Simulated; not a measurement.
# Electron scattering at the Σ11 (113) boundary in fcc Al with Ag (substitutional), part 2 of 2

Wanted: what the Σ11 (113) boundary in fcc Al with Ag (substitutional) costs an interconnect.

unnamed code; plane-wave DFT, PBE, PAW files; relaxation of a bicrystal slab with its lowest layers held; PAW set soft_1 (the session's first sound run).

So far. Step 2 (Relaxing the bicrystal): The largest force component on a free atom ends at 0.0033 eV/Å, under the tolerance of 0.03, after 5 steps.

### 3. Transmission across the boundary

This step: plane-wave DFT, PBE, PAW files; ballistic transport by layer matching (Landauer), zero bias; boundary relaxed in a short slab, bulk layers laid on; PAW set soft_1.

System of this step: Σ11 (113) boundary in fcc Al with Ag (substitutional). The cell holds 36 atoms: 35 Al and 1 Ag. Cell: a = 2.862 Å, b = 4.958 Å, c = 50.860 Å, α = 90.0°, β = 90.0°, γ = 73.2°. It derives from Al. Regions: lower grain, 14 atoms (14 Al); boundary, 10 atoms (9 Al and 1 Ag); upper grain, 12 atoms (12 Al). Vacuum lies along c.

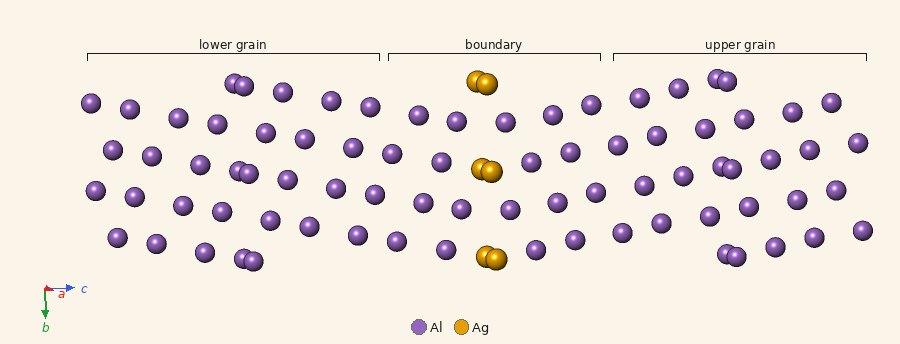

The cell of this step (aluminium purple, silver orange). 1×2×1 cells are drawn. Some periodic images of atoms are drawn too.

input.yaml

```yaml
crystal:
  lattice:
    - [2.862347037, 0.0, 0.0]
    - [1.4311735185, 4.7466655708, 0.0]
    - [0.0, 0.0, 50.8596403341]
  atoms:
    - { symbol: Al, position: [4.9090909092, -9.8181818184, 0.0786478232] }
    - { symbol: Al, position: [4.6363636365, -9.272727273, 0.1026454148] }
    - { symbol: Al, position: [4.3636363637, -8.7272727275, 0.1266430064] }
    - { symbol: Al, position: [4.090909091, -8.181818182, 0.150640598] }
    - { symbol: Al, position: [3.8181818183, -7.6363636366, 0.1746381896] }
    - { symbol: Al, position: [3.5454545455, -7.0909090911, 0.1986357812] }
    - { symbol: Al, position: [3.2727272728, -6.5454545456, 0.2226333728] }
    - { symbol: Al, position: [3.0000000001, -6.0000000002, 0.2466309644] }
    - { symbol: Al, position: [2.7272727273, -5.4545454547, 0.270628556] }
    - { symbol: Al, position: [2.4545454546, -4.9090909092, 0.2946261476] }
    - { symbol: Al, position: [2.1818181819, -4.3636363638, 0.3186237391] }
    - { symbol: Al, position: [1.9090909091, -3.8181818183, 0.3426213307] }
    - { symbol: Al, position: [1.6363636364, -3.2727272728, 0.3666189223] }
    - { symbol: Al, position: [1.3636363637, -2.7272727274, 0.3906165139] }
    - { symbol: Al, position: [0.0909090909, 0.8181818181, 0.4146141055] }
    - { symbol: Al, position: [0.8207874816, 0.3584250369, 0.4386192563] }
    - { symbol: Al, position: [0.5479213911, 0.9041572179, 0.4636629559] }
    - { symbol: Al, position: [0.2751866561, 0.4496266879, 0.4855467844] }
    - { symbol: Ag, position: [-0.001670349, 0.003340698, 0.5135720576] }
    - { symbol: Al, position: [0.2679151786, 0.4641696427, 0.5392715033] }
    - { symbol: Al, position: [0.541806033, 0.9163879341, 0.5623174998] }
    - { symbol: Al, position: [0.8150650922, 0.3698698157, 0.5860093012] }
    - { symbol: Al, position: [0.0897108212, 0.8205783575, 0.610598822] }
    - { symbol: Al, position: [0.3634188972, 0.2731622055, 0.6333810777] }
    - { symbol: Al, position: [1.63614617, -3.27229234, 0.6573786693] }
    - { symbol: Al, position: [1.9088734427, -3.8177468854, 0.6813762609] }
    - { symbol: Al, position: [2.1816007154, -4.3632014309, 0.7053738524] }
    - { symbol: Al, position: [2.4543279882, -4.9086559764, 0.729371444] }
    - { symbol: Al, position: [2.7270552609, -5.4541105218, 0.7533690356] }
    - { symbol: Al, position: [2.9997825336, -5.9995650673, 0.7773666272] }
    - { symbol: Al, position: [3.2725098064, -6.5450196128, 0.8013642188] }
    - { symbol: Al, position: [3.5452370791, -7.0904741582, 0.8253618104] }
    - { symbol: Al, position: [3.8179643518, -7.6359287037, 0.849359402] }
    - { symbol: Al, position: [4.0906916246, -8.1813832492, 0.8733569936] }
    - { symbol: Al, position: [4.3634188973, -8.7268377946, 0.8973545852] }
    - { symbol: Al, position: [4.63614617, -9.2722923401, 0.9213521768] }
kpoints:
  mp_grid: { grid: [9, 9, 1] }
hamiltonian:
  xc: pbe
  pseudopotentials: { kind: paw, paw: { folder: soft_1 } }
scf:
  occupations: { method: fermi_dirac, width: 0.1 }
output:
  transmission:
    leads: [[8, 9], [28, 29]]
    kmesh: [22, 22]
    e_range: [-0.1, 0.1]
    de: 0.05
  write_potential: true
  write_density: true
  volumetric_format: npy
  elf: true
```

Launch:

```console
$ dft run input.yaml --threads 4 --pin off --max-ram 15360MiB --backend cpu --events-out ev --progress --plain --runs-dir out
```

Numbers of over 12 decimals in the logs are rounded to 6 here.

Output:

```text
[...]
Crystal: 36 atoms, lattice volume = 691.010 Å³
Basis set: ecut = 420 eV, 13563 PW (Γ)
Bands: 98, of which v1, the nominal top of the filled ones, is band 62 counted from 1 (61 counted from 0)
Symmetry: 2 space group operations
[...]
k-points: 25 of 81 (time reversal used)
[...]
SCF iter   1: F=—  HF=-26405.585522 eV  |F-HF|=—  |Δ(HF+E_count)|=         —  Δρ=3.73e-2  dr2=6.67e1  ethr=3.10e-3  ⟨swp⟩=8.4  Hψ=13293  notcnv=0  defer=72
[...]
SCF iter   9: F=-26401.472995 eV  HF=-26401.472995 eV  |F-HF|=2.60e-8  |Δ(HF+E_count)|=   1.59e-8  Δρ=1.25e-6  dr2=3.96e-8  ethr=8.06e-11  ⟨swp⟩=30.4  Hψ=13152  notcnv=0
SCF 1 converged in 9 iterations: F = -26401.472995 eV  dr2 = 3.96e-8
[...]
transmission: 524 of 5187 steps passed
transmission: 1038 of 5187 steps passed
[...]
transmission: 5187 of 5187 steps passed
WARN: The output density's exchange-correlation potential varies sharply where the density is thin. Do not read a vacuum level from v_tot or v_xc, or from such a field of the output density. On a cell that repeats whose density bears no net charge and no dipole along the vacuum's axis use v_es (v_loc + v_h of the components); under efield.dipole_correction with no amplitude use v_es + v_field, which holds any externa [...]
SCF converged after 9 iterations
Free energy (F): -26401.472995 eV
[...]
Internal energy: -26400.956283 eV  (E = F + TS)
E sigma→0 (E₀):  -26401.214639 eV
Entropy (-TS):   -0.516712 eV (-14.353 meV/atom)
Fermi energy:    6.519121 eV
[...]
--- Band table (eV; the first three rows and the last of 25) ---
  k-point 0: bands = [... 58 lower, 5.3391, 5.4493, 5.5349, 5.7710, 5.9607, 6.1560, 6.5419, 6.6669, ... 32 higher]
  k-point 1: bands = [... 58 lower, 5.2914, 5.6601, 5.7551, 5.8965, 6.1312, 6.4731, 6.6671, 6.8491, ... 32 higher]
  k-point 2: bands = [... 58 lower, 6.1045, 6.1472, 6.2942, 6.5710, 6.6375, 6.7603, 6.9326, 7.2254, ... 32 higher]
  k-point 24: bands = [... 58 lower, 5.7636, 5.9768, 6.0980, 6.2647, 6.5141, 6.6274, 6.7350, 6.7762, ... 32 higher]
--- Transmission ---
  basis      : 119 plane waves across, 39 finite elements along
  points     : 133, standing for a mesh of 22 x 22
  energies   : 5 from -0.100000 to 0.100000 eV about the Fermi level, 0.050000 eV apart; the leads are filled to 0.000000 eV, and channels, transmission and decay are at 0.000000 eV
  crystal 0  : Al2, at the sites [8, 9], period 2.4410 Å, over 18.31 Å; its Hamiltonian steps by up to 13.3 meV
    offset         : up to 0.0000 Å between an atom of the period and one for which it stands
    channels       : 2.642562e0 a spin
    conductance    : none, the energies end too early or step too widely for 300 K: set another output.transmission.e_range or a lower de, or, where they end at an eighth of basis.ecutwfc, a higher one
[...]
channels       : 2.634298e0 a spin
[...]
junction   : crystal 0 to crystal 1, 13.15 to 37.71 Å
    transmission   : 1.413123e0 a spin
[...]
```

Elapsed: 3.3 min, on 4 threads of Arm Neoverse V2, shared host; peak memory 2.8 GiB.

The column dr2 measures how far the density is from self-consistency, as an energy; F and HF (Harris–Foulkes) agree once it is small.

This step gave:

```yaml
free_energy: -26401.4730 eV
energy_at_zero_smearing: -26401.2146 eV
fermi_energy: 6.519 eV
cell_area: 13.59 Å²
transmission_per_spin_nearest_the_fermi_level: 1.413
open_channels_per_spin_nearest_the_fermi_level: 2.643
open_channels_per_spin_upper_lead: 2.634
step_of_the_lead_s_potential: 13.3 meV
step_of_the_upper_lead_s_potential: 15.4 meV
```

Per spin. The transmission, zone mean by energy, zero at the Fermi level:

| energy (eV) | transmission, zone mean |
| --- | --- |
| -0.1000 | 1.34 |
| -0.0500 | 1.38 |
| 0.0000 | 1.41 |
| 0.0500 | 1.44 |
| 0.1000 | 1.48 |

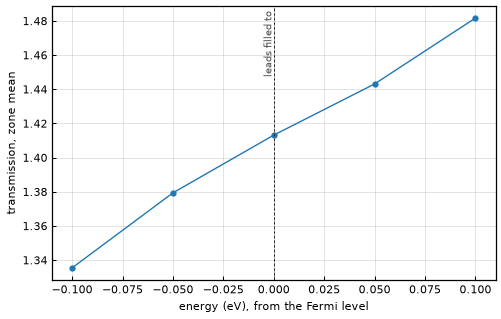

Transmission, zone mean against energy.

Per spin. The open channels, zone mean by energy, zero at the Fermi level:

| energy (eV) | lead | upper lead |
| --- | --- | --- |
| -0.1000 | 2.54 | 2.53 |
| -0.0500 | 2.63 | 2.63 |
| 0.0000 | 2.64 | 2.63 |
| 0.0500 | 2.67 | 2.67 |
| 0.1000 | 2.70 | 2.70 |

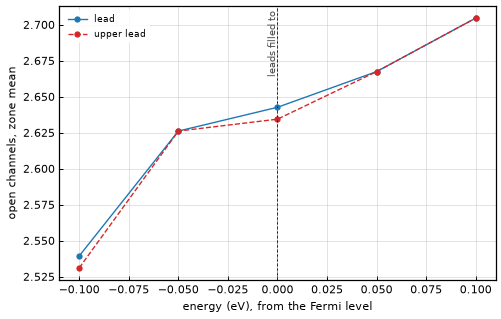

Open channels, zone mean against energy.

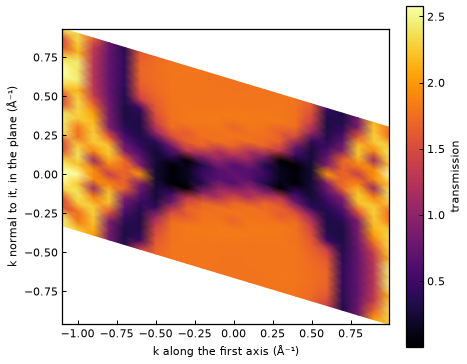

Transmission over k1 and k2. At 0.0000 eV from the Fermi level.

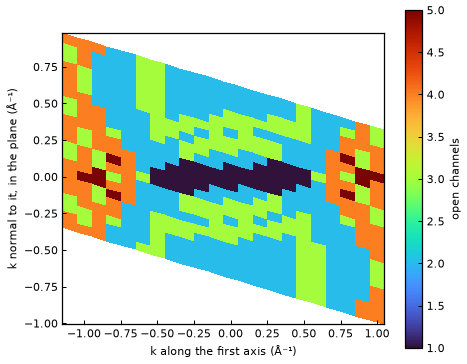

Open channels over k1 and k2. At 0.0000 eV from the Fermi level.

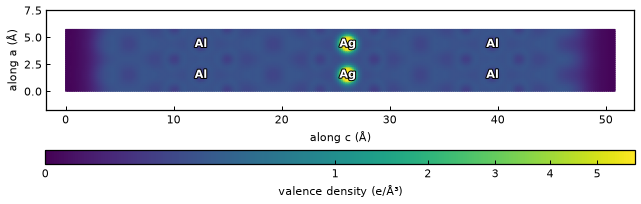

Valence density in the ca plane at fractional y = 0.000, with atoms of Al and Ag within 0.2 Å of it. It is the smooth field of the valence electrons, not physical close to the nuclei. The map starts off the cell's origin, so that atoms lie inside it. The colour scale is stretched toward low values.

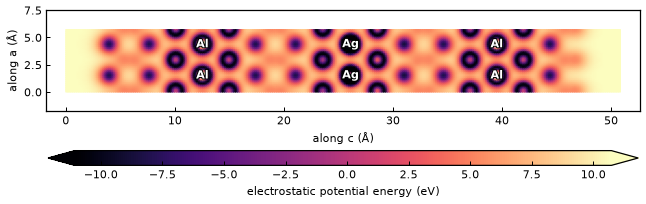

Electrostatic potential energy in the ca plane at fractional y = 0.000, with atoms of Al and Ag within 0.2 Å of it. With pseudopotentials it is smooth inside the atoms' cores, unlike the true potential. The map starts off the cell's origin, so that atoms lie inside it.

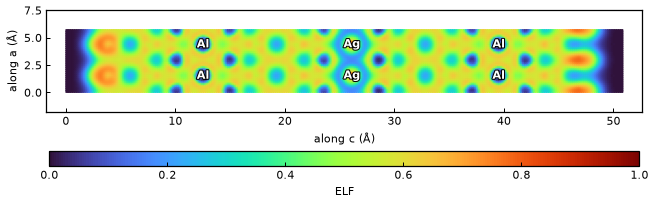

ELF in the ca plane at fractional y = 0.000, with atoms of Al and Ag within 0.2 Å of it. It is the smooth field of the valence electrons, not physical close to the nuclei. The map starts off the cell's origin, so that atoms lie inside it.

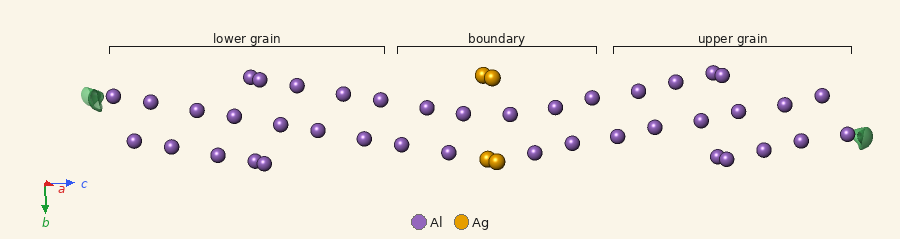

Surface of ELF = 0.85.

Over the solved energies the transmission per spin lies between 1.34 and 1.48, out of 2.64 channels of the lead on average (up to 2.70).

### 4. Specific resistance

This step: plane-wave DFT, PBE, PAW files; ballistic transport by layer matching (Landauer), zero bias; specific resistance of the boundary; PAW set soft_1.

Numbers from this step:

```
area resistance                      : 0.5775 fΩ m²
T over the leads' mean channel count : 0.5354
```

Averaged over the energies near the Fermi level, 53.5 % of the channels pass, which makes 0.578 fΩ m².

By hand, with T and the leads' channels N averaged over the energies near the Fermi level: RA = A (h/2e²)(1/T − ½[1/N₁ + 1/N₂]) = 13.59×10⁻²⁰ m² × 12 906 Ω × (1/1.411 − ½[1/2.636 + 1/2.633]) = 0.578 fΩ m².

### 5. Outcome

```yaml
specific_resistance_of_the_boundary: 0.578 fΩ m²
share_of_channels_that_pass: 0.535
```

In words: The boundary has a specific resistance of 0.58 fΩ m². The boundary reflects 46 % of the channels; 0.58 fΩ m² is 5.8×10⁻¹² Ω·cm². That equals the resistance of 21 nm of bulk Al at 300 K (measured 2.733 µΩ cm, CRC Handbook of Chemistry and Physics, 84th ed., 2003, Electrical Resistivity of Pure Metals). One Ag in 13.6 Å² of boundary is a high coverage. Each plane of this narrow cell holds one atom, so the solute fills a whole plane. One starting structure was relaxed; another shift or atom count at the boundary may lie lower.

[Logs are printed without paths, hosts, clocks, repeated set-up lines and the standing remarks that a program may print on its own settings, such as how far it seeks lower states.]

[Hosts, paths, dates, database ids (printed as entryN), source tags and the programs' standing remarks are cut or masked in the printed files.]
